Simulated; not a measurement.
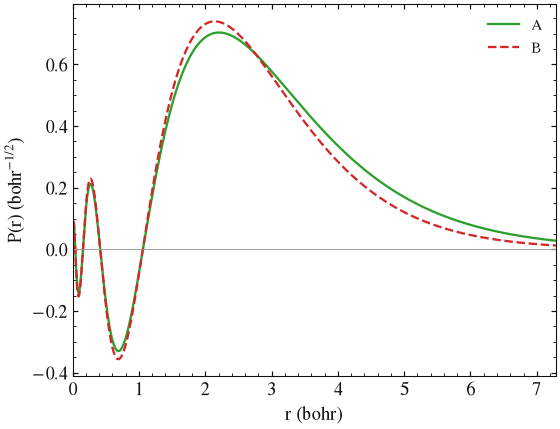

Two charge states of indium were computed: In²⁺ in [Kr] 4d10 5s1 (high spin); In⁺ in [Kr] 4d10 5s2. Method: non-relativistic Kohn-Sham, exchange-only B88, spin-polarised, spherical densities, point nucleus; computed with the in-house radial solver.

The plot shows P(r) = r R(r) of the 5s up orbital in both runs.

**Assign A and B.**

A is In⁺ in [Kr] 4d10 5s2 (⟨r⟩ = 2.60 bohr, eigenvalue −13.5 eV); B is In²⁺ in [Kr] 4d10 5s1 (high spin) (⟨r⟩ = 2.44 bohr, eigenvalue −22.6 eV). Fewer electrons screen less, so the orbital shrinks.

Two timed runs behind this took 0.25 s of wall time each, on one thread (processor not recorded).
